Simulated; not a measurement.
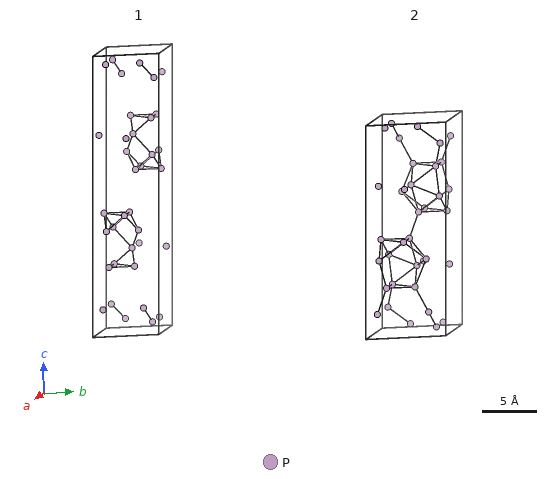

Two geometries of crystalline P (built on the alpha-boron_166 type) (coarse preliminary run), drawn at one scale. One is the start of a relaxation, the other its converged end. A ball-and-stick model of the conventional cell (3 times the calculation's cell), seen slightly off an axis. Lengths and directions refer to the drawn axes.

Theory: DFT PBE, scalar-relativistic, plane waves, PAW. Set-up: plane-wave cutoff 420 eV; k-point mesh 3 × 3 × 3; occupations gaussian; smearing width 0.1 eV; no spin polarisation; cell and atoms relaxed; force threshold 0.04 eV/Å; at most 70 steps.

Question: Which one is relaxed?

Answer: Structure 1 is the relaxed one. Case: alpha-boron type (R-3m, No. 166). Over 19 accepted moves (23 points after the start) the energy falls by 8.882 eV per cell of the calculation. Largest force component: 1.1 eV/Å at the start, 0.0057 eV/Å at the end. Pressure: −11.10 GPa at the start and 0.03 GPa at the end. The line search rejected the trial steps at points 14, 21 of the run. The SCF was repeated twice at an unchanged geometry on a basis and grid sized afresh for the cell, which shifted the energy by 0.122 eV per cell of the calculation at most. The largest moves relative to the cell, 0.50 Å, are those of P atoms. The drawn cell changes as follows: a = b 7.807 → 6.472 Å (−17.1 %), c 19.972 → 26.275 Å (+31.6 %); the volume changes by −9.6 %. Among the contacts that change: P–P 2.653 → 3.966 Å, P–P 2.869 → 2.233 Å, P–P 2.858 → 3.406 Å, P–P 2.784 → 2.510 Å. The space group stays R-3m (No. 166).

Run time: the PBE cell relaxation behind this (12 atoms in its input) took 3 min of wall time on one thread (processor not recorded). The program was a development build.
